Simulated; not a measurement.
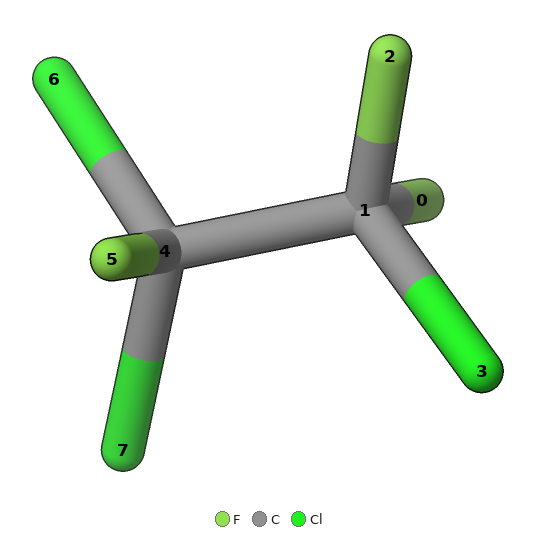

The picture shows the input geometry. Atoms are numbered from 0, in the order of the input.

The calculation was set up as follows.

```yaml
crystal:
  periodic: [false, false, false]
  atoms:
    - {symbol: F, position_ang: [-1.135279, -0.958843, 0.924977]}
    - {symbol: C, position_ang: [-0.355804, 0.092903, 0.701641]}
    - {symbol: F, position_ang: [0.539089, 0.170336, 1.684277]}
    - {symbol: Cl, position_ang: [-1.322217, 1.560276, 0.690262]}
    - {symbol: C, position_ang: [0.403171, -0.089864, -0.648431]}
    - {symbol: F, position_ang: [1.176619, 0.983863, -0.837169]}
    - {symbol: Cl, position_ang: [1.423903, -1.518407, -0.537529]}
    - {symbol: Cl, position_ang: [-0.729472, -0.240265, -1.978027]}
basis:
  gaussian: {orbitals: def2-SVP}
hamiltonian: {xc: {name: r2SCAN}, dispersion: d3bj}
md: {timestep: 1 fs, n_steps: 30, ensemble: nvt_langevin, temperature: 500, initial_velocities: maxwell_boltzmann, friction: 0.01, seed: 640}
```

Command:

```sh
dft run in.yaml --threads 2 --pin off --events-out ev --progress --plain --max-ram 32768MiB --backend cpu
```

Output (its end):

```
mean field -47765.39090911 eV, -1755.3457393652 hartree, gradient 1.9e-5 eV, S^2 0.000000; 1 other end points of the search recorded, 0 dependent functions left out
the calculation of the forces begins
reference -47765.39091353 eV, -1755.3457395275 hartree; 45, 45 occupied and 79, 79 virtual orbitals, 1345 factors
md step    30: t =    30.00 fs  T =   262.1 K  F+E_penalty+E_count = -47765.46319940 eV  E_kin = 0.271072 eV  (30 SCF iters)
Total energy: -47765.46320382 eV, -1755.3483961465 hartree
Atom 0 at    -1.024452    -0.999248     0.949076 Å, force    -0.758686    -0.119863    -0.038746 eV/Å
Atom 1 at    -0.377778     0.127947     0.743206 Å, force     1.587267     0.052293    -0.439719 eV/Å
Atom 2 at     0.488030     0.264590     1.780239 Å, force    -0.211377     0.121501    -0.880704 eV/Å
Atom 3 at    -1.437595     1.560971     0.702076 Å, force     0.175872    -0.410756     0.000362 eV/Å
Atom 4 at     0.457823    -0.052052    -0.674756 Å, force    -1.148131     0.144089     1.416547 eV/Å
Atom 5 at     1.316087     0.943014    -0.810067 Å, force    -0.181395     0.746770    -0.208131 eV/Å
Atom 6 at     1.404813    -1.524651    -0.592618 Å, force    -0.039291    -0.521859    -0.012201 eV/Å
Atom 7 at    -0.772782    -0.087719    -1.987737 Å, force     0.575741    -0.012176     0.162592 eV/Å
Dipole moment:    -0.027619    -0.011192    -0.060949 e Å
```

The run converged.

Time and hardware: the run behind this (8 atoms in its input) took 3.2 min (wall time) on 2 threads of AMD EPYC 7R13. The host was shared, and the program was a development build.
